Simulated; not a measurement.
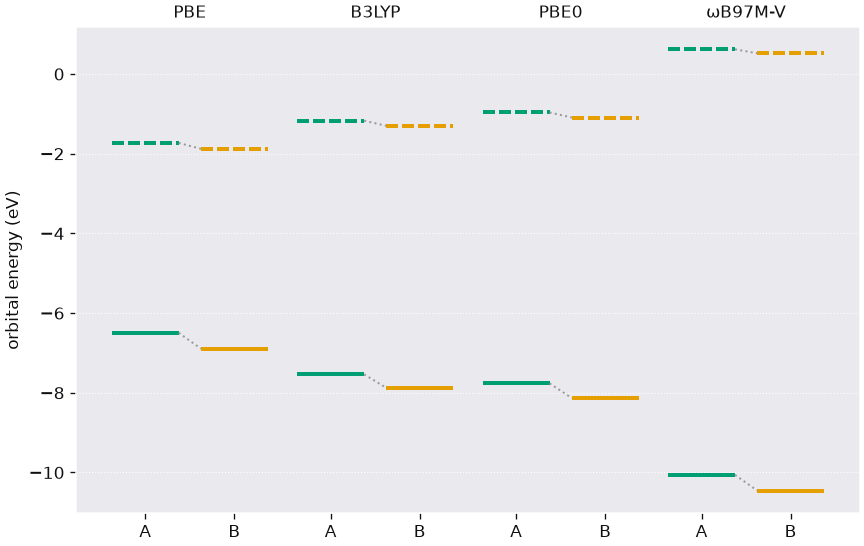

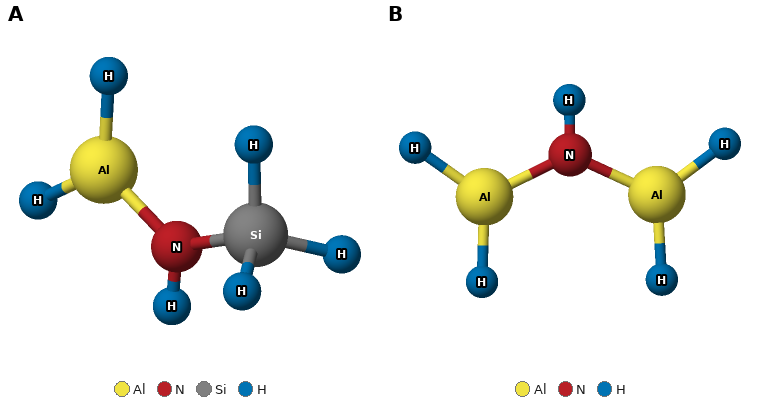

One change: A, AlSiNH₆ (SMILES [AlH2][NH][SiH3]), becomes B, Al₂NH₅ (SMILES [AlH2][NH][AlH2]). SiH₃ on N is replaced by AlH₂. HOMO (solid) and LUMO (dashed) computed in def2-TZVPP at PBE0-D4/def2-TZVP geometries, both minima by their frequencies, gas phase. Empty levels above zero depend strongly on the basis.

> What does the change do to HOMO and LUMO?

PBE: the HOMO falls by 0.40 eV, the LUMO falls by 0.15 eV, and the separation goes from 4.76 to 5.02 eV. B3LYP: the HOMO falls by 0.34 eV, the LUMO falls by 0.13 eV, and the separation goes from 6.37 to 6.58 eV. PBE0: the HOMO falls by 0.37 eV, the LUMO falls by 0.13 eV, and the separation goes from 6.80 to 7.04 eV. ωB97M-V: the HOMO falls by 0.39 eV, the LUMO falls by 0.10 eV, and the separation goes from 10.68 to 10.97 eV.

> Do the functionals agree on the effect?

They agree on the direction for both levels; the HOMO shift lies between −0.40 and −0.34 eV and the LUMO shift between −0.15 and −0.10 eV, while the separations themselves differ by up to 6.0 eV between functionals.
